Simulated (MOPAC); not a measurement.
**Property calculation, with input and output: CH₆N₂OSi**

CH₆N₂OSi, computed with PM3, closed shell (MOPAC 23.2.5).

The geometry was optimised with PM3.

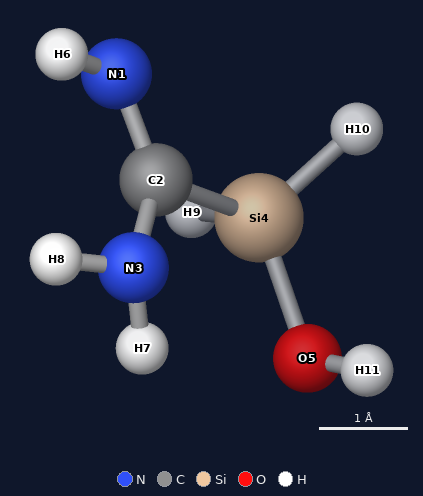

Fig. 1: The structure as given in the input (ball-and-stick view, seen at a tilt; atoms are numbered from 1 in the order of the input).

**Input file (input.mop)**
```
ESP BONDS ENPART 1SCF PM3 AUX(PRECISION=9) THREADS=1
CH6N2OSi

N     -1.521878 +1     1.152876 +1     0.385000 +1
C     -0.483485 +1     0.387882 +1     0.337040 +1
N      0.206282 +1    -0.066641 +1     1.500703 +1
Si     0.249603 +1    -0.032602 +1    -1.342878 +1
O      1.670815 +1    -0.945308 +1    -1.151059 +1
H     -1.909395 +1     1.367531 +1     1.273151 +1
H      0.724543 +1    -0.896926 +1     1.312037 +1
H     -0.375777 +1    -0.187656 +1     2.303504 +1
H     -0.732982 +1    -0.899691 +1    -2.078617 +1
H      0.465319 +1     1.243946 +1    -2.105821 +1
H      2.441964 +1    -0.458371 +1    -0.903925 +1
```

Run on 1 thread of Intel Xeon (Sapphire Rapids), 16 GiB of memory available, shared host.

Launch command:
```bash
mopac input.mop
```

**The program's output**
```
MOPAC v23.2.5
PM3 CALCULATION RESULTS

 *  PM3        - The PM3 Hamiltonian to be used
 *  ESP        - ELECTROSTATIC POTENTIAL CALCULATION
 *  1SCF       - DO 1 SCF AND THEN STOP
 *  THREADS=1  - MULTI-THREADING NOT USED
 *  AUX        - OUTPUT AUXILIARY INFORMATION
 *  ENPART     - ENERGY TO BE PARTITIONED INTO COMPONENTS
 *  BONDS      - FINAL BOND-ORDER MATRIX TO BE PRINTED
ESP BONDS ENPART 1SCF PM3 AUX(PRECISION=9) THREADS=1
 CH6N2OSi

   ATOM   CHEMICAL          X               Y               Z
  NUMBER   SYMBOL      (ANGSTROMS)     (ANGSTROMS)     (ANGSTROMS)

     1       N         -1.52187800  *   1.15287600  *   0.38500000  *
     2       C         -0.48348500  *   0.38788200  *   0.33704000  *
     3       N          0.20628200  *  -0.06664100  *   1.50070300  *
     4      Si          0.24960300  *  -0.03260200  *  -1.34287800  *
     5       O          1.67081500  *  -0.94530800  *  -1.15105900  *
     6       H         -1.90939500  *   1.36753100  *   1.27315100  *
     7       H          0.72454300  *  -0.89692600  *   1.31203700  *
     8       H         -0.37577700  *  -0.18765600  *   2.30350400  *
     9       H         -0.73298200  *  -0.89969100  *  -2.07861700  *
    10       H          0.46531900  *   1.24394600  *  -2.10582100  *
    11       H          2.44196400  *  -0.45837100  *  -0.90392500  *

          CARTESIAN COORDINATES

    NO.       ATOM           X           Y           Z

     1         N         -1.5219      1.1529      0.3850
     2         C         -0.4835      0.3879      0.3370
     3         N          0.2063     -0.0666      1.5007
     4        Si          0.2496     -0.0326     -1.3429
     5         O          1.6708     -0.9453     -1.1511
     6         H         -1.9094      1.3675      1.2732
     7         H          0.7245     -0.8969      1.3120
     8         H         -0.3758     -0.1877      2.3035
     9         H         -0.7330     -0.8997     -2.0786
    10         H          0.4653      1.2439     -2.1058
    11         H          2.4420     -0.4584     -0.9039

           Empirical Formula: C H6 N2 O Si  =    11 atoms

      MOLECULAR POINT GROUP   :   C1

      RHF CALCULATION, NO. OF DOUBLY OCCUPIED LEVELS = 15

 -------------------------------------------------------------------------------
 ESP BONDS ENPART 1SCF PM3 AUX(PRECISION=9) THREADS=1
 CH6N2OSi

     1SCF WAS SPECIFIED, SO BFGS WAS NOT USED
     SCF FIELD WAS ACHIEVED

                              PM3 CALCULATION

          FINAL HEAT OF FORMATION =        -58.17302 KCAL/MOL =    -243.39593 KJ/MOL

          COSMO AREA              =        125.97 SQUARE ANGSTROMS
          COSMO VOLUME            =        116.45 CUBIC ANGSTROMS

          IONIZATION POTENTIAL    =          9.111603 EV
          HOMO LUMO ENERGIES (EV) =         -9.112  0.482
          NO. OF FILLED LEVELS    =         15
          MOLECULAR WEIGHT        =         90.1567         POINT GROUP:  C1

          MOLECULAR DIMENSIONS (Angstroms)

            Atom       Atom       Distance
            H    11    H     6     5.19691
            H     8    H    10     4.24301
            N     3    H     9     2.39184

          SCF CALCULATIONS        =          1

          WALL-CLOCK TIME         =      0.012 SECONDS
          COMPUTATION TIME        =      0.008 SECONDS

   ATOM   CHEMICAL          X               Y               Z
  NUMBER   SYMBOL      (ANGSTROMS)     (ANGSTROMS)     (ANGSTROMS)

     1       N         -1.52187800  *   1.15287600  *   0.38500000  *
     2       C         -0.48348500  *   0.38788200  *   0.33704000  *
     3       N          0.20628200  *  -0.06664100  *   1.50070300  *
     4      Si          0.24960300  *  -0.03260200  *  -1.34287800  *
     5       O          1.67081500  *  -0.94530800  *  -1.15105900  *
     6       H         -1.90939500  *   1.36753100  *   1.27315100  *
     7       H          0.72454300  *  -0.89692600  *   1.31203700  *
     8       H         -0.37577700  *  -0.18765600  *   2.30350400  *
     9       H         -0.73298200  *  -0.89969100  *  -2.07861700  *
    10       H          0.46531900  *   1.24394600  *  -2.10582100  *
    11       H          2.44196400  *  -0.45837100  *  -0.90392500  *

                             CARTESIAN COORDINATES

   1    N       -1.521878000     1.152876000     0.385000000
   2    C       -0.483485000     0.387882000     0.337040000
   3    N        0.206282000    -0.066641000     1.500703000
   4   Si        0.249603000    -0.032602000    -1.342878000
   5    O        1.670815000    -0.945308000    -1.151059000
   6    H       -1.909395000     1.367531000     1.273151000
   7    H        0.724543000    -0.896926000     1.312037000
   8    H       -0.375777000    -0.187656000     2.303504000
   9    H       -0.732982000    -0.899691000    -2.078617000
  10    H        0.465319000     1.243946000    -2.105821000
  11    H        2.441964000    -0.458371000    -0.903925000

           Empirical Formula: C H6 N2 O Si  =    11 atoms

      MOLECULAR POINT GROUP   :   C1

                  EIGENVALUES
 -35.80289 -33.30489 -26.27657 -19.49942 -17.10108 -16.84669 -16.16782 -15.00351
 -13.21927 -13.02114 -12.39343 -11.22407 -10.63255  -9.49511  -9.11160   0.48155
   1.14494   1.28856   1.79970   2.39305   3.03711   4.32052   5.02329   5.32976
   5.55620   7.13689

              NET ATOMIC CHARGES AND DIPOLE CONTRIBUTIONS

  ATOM NO.   TYPE          CHARGE      No. of ELECS.   s-Pop       p-Pop
    1          N          -0.160973        5.1610     1.60359     3.55738
    2          C          -0.259229        4.2592     1.30641     2.95282
    3          N           0.011050        4.9890     1.40291     3.58604
    4         Si           0.755458        3.2445     0.92266     2.32188
    5          O          -0.475046        6.4750     1.76167     4.71338
    6          H           0.051946        0.9481     0.94805
    7          H           0.046957        0.9530     0.95304
    8          H           0.022276        0.9777     0.97772
    9          H          -0.085571        1.0856     1.08557
   10          H          -0.104590        1.1046     1.10459
   11          H           0.197723        0.8023     0.80228
 DIPOLE           X         Y         Z       TOTAL
 POINT-CHG.     0.916     0.089    -0.970     1.338
 HYBRID         0.099    -0.856     1.896     2.082
 SUM            1.015    -0.766     0.926     1.573

          ATOMIC ORBITAL ELECTRON POPULATIONS

     Atom    s        px        py        pz
    1  N   1.60359   1.10413   1.13393   1.31932
    2  C   1.30641   0.96010   0.96243   1.03029
    3  N   1.40291   1.26519   1.33780   0.98304
    4 Si   0.92266   0.71808   0.81874   0.78507
    5  O   1.76167   1.27108   1.54638   1.89592
    6  H   0.94805
    7  H   0.95304
    8  H   0.97772
    9  H   1.08557
   10  H   1.10459
   11  H   0.80228

          BONDING CONTRIBUTION OF EACH M.O.

  0.9862  1.5834  1.6108  1.7957  1.8470  2.0679  1.8405  1.5616  1.6861  1.1958
  1.3013  0.9831  1.4948  0.8732  0.9196 -2.0534 -2.0744 -1.8844 -1.9089 -1.9840
 -2.0591 -2.0048 -1.9654 -1.9235 -1.9841 -1.9053

            (VALENCIES)   BOND ORDERS

     1  N     (3.027)     2  C 1.893     6  H 0.960     3  N 0.116     4 Si 0.015     7  H 0.014

     2  C     (3.865)     1  N 1.893     3  N 1.065     4 Si 0.855     5  O 0.033

     3  N     (3.160)     2  C 1.065     7  H 0.975     8  H 0.968     1  N 0.116     4 Si 0.017     6  H 0.011

     4 Si     (3.785)     9  H 0.962     5  O 0.957    10  H 0.955     2  C 0.855     3  N 0.017     1  N 0.015
                          6  H 0.013

     5  O     (1.972)     4 Si 0.957    11  H 0.945     2  C 0.033    10  H 0.021

     6  H     (0.997)     1  N 0.960     4 Si 0.013     3  N 0.011

     7  H     (0.998)     3  N 0.975     1  N 0.014

     8  H     (1.000)     3  N 0.968

     9  H     (0.993)     4 Si 0.962    11  H 0.013

    10  H     (0.989)     4 Si 0.955     5  O 0.021

    11  H     (0.961)     5  O 0.945     9  H 0.013

            For more detail of energy partitioning, add keyword 'LARGE'

                    Total contribution from hydrogen bonds:         0.000 disp.:    0.000 Tot:     0.000 kcal/mol

***  SUMMARY OF ENERGY PARTITION  ***
 ---------------------------------------
     ONE-CENTER TERMS

 ELECTRON-NUCLEAR  (ONE-ELECTRON)        -1303.0234 EV
 ELECTRON-ELECTRON (TWO-ELECTRON)          529.8726 EV

 TOTAL OF ONE-CENTER TERMS                -773.1508 EV
 ---------------------------------------
     TWO-CENTER TERMS

 RESONANCE ENERGY                         -122.8799 EV
 EXCHANGE ENERGY                           -52.6155 EV

 EXCHANGE + RESONANCE ENERGY:             -175.4954 EV

 ELECTRON-ELECTRON REPULSION              1964.4324 EV
 ELECTRON-NUCLEAR ATTRACTION             -3975.6756 EV
 NUCLEAR-NUCLEAR REPULSION                2057.2892 EV

 TOTAL ELECTROSTATIC INTERACTION            46.0460 EV

 GRAND TOTAL OF TWO-CENTER TERMS          -129.4495 EV
 ---------------------------------------
 ETOT (EONE + ETWO)                       -902.6003 EV

NAICAS DUMPED:   9.09 PERCENT COMPLETE
NAICAS DUMPED:  18.18 PERCENT COMPLETE
NAICAS DUMPED:  27.27 PERCENT COMPLETE
NAICAS DUMPED:  36.36 PERCENT COMPLETE
NAICAS DUMPED:  45.45 PERCENT COMPLETE
NAICAS DUMPED:  54.55 PERCENT COMPLETE
NAICAS DUMPED:  63.64 PERCENT COMPLETE
NAICAS DUMPED:  72.73 PERCENT COMPLETE
NAICAS DUMPED:  81.82 PERCENT COMPLETE
NAICAS DUMPED:  90.91 PERCENT COMPLETE
NAICAS DUMPED: 100.00 PERCENT COMPLETE

            ELECTROSTATIC POTENTIAL CHARGES

               ATOM NO.    TYPE    CHARGE
                    1          N    -0.7056
                    2          C     0.3016
                    3          N    -0.5700
                    4         Si     1.0294
                    5          O    -0.4492
                    6          H     0.2909
                    7          H     0.2114
                    8          H     0.2161
                    9          H    -0.2437
                   10          H    -0.2687
                   11          H     0.1879

            THE NUMBER OF POINTS IS:       700
            THE RMS DEVIATION IS:       2.0818
            THE RRMS DEVIATION IS:      0.2183

     DIPOLE MOMENT EVALUATED FROM THE POINT CHARGES

             X        Y        Z       TOTAL
           1.6610  -1.4452   0.7561   2.3279

         TIME TO CALCULATE ESP:    0.07 SECONDS

 *                    *
 * JOB ENDED NORMALLY *
 *                    *

 TOTAL JOB TIME:             0.09 SECONDS

 == MOPAC DONE ==
```

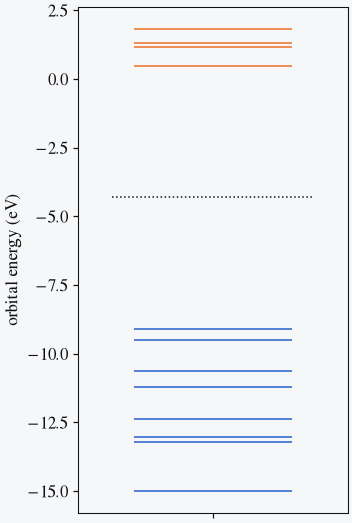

Fig. 2: Orbital energies near the frontier; the dotted line parts filled from empty levels, and levels within 0.02 eV of each other stand side by side. Highest filled −9.11 eV, lowest empty 0.48 eV, 9.59 eV apart.

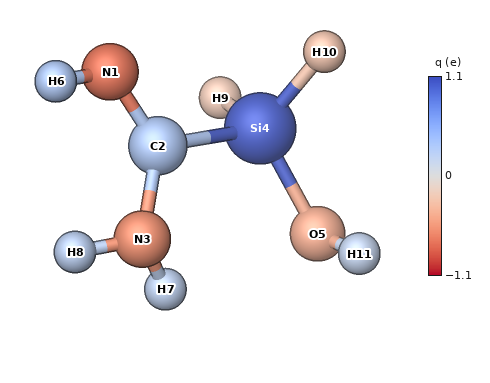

Fig. 3: ESP-fitted charges, as the colour of each atom (ball-and-stick view, seen at a tilt; atoms are numbered from 1 in the order of the input). By element: N −0.71 to −0.57, C +0.30, Si +1.03, O −0.45 and H −0.27 to +0.29 e.

**Results in brief**

| quantity | value |
| --- | --- |
| outcome | converged |
| heat of formation | −58.17 kcal/mol |
| basis functions | 26 |
| HOMO | −9.11 eV |
| LUMO | 0.48 eV |
| dipole moment | 1.57 D |
| peak memory | 0.11 GiB |

**Remarks**

MOPAC's energies along a path are heats of formation.
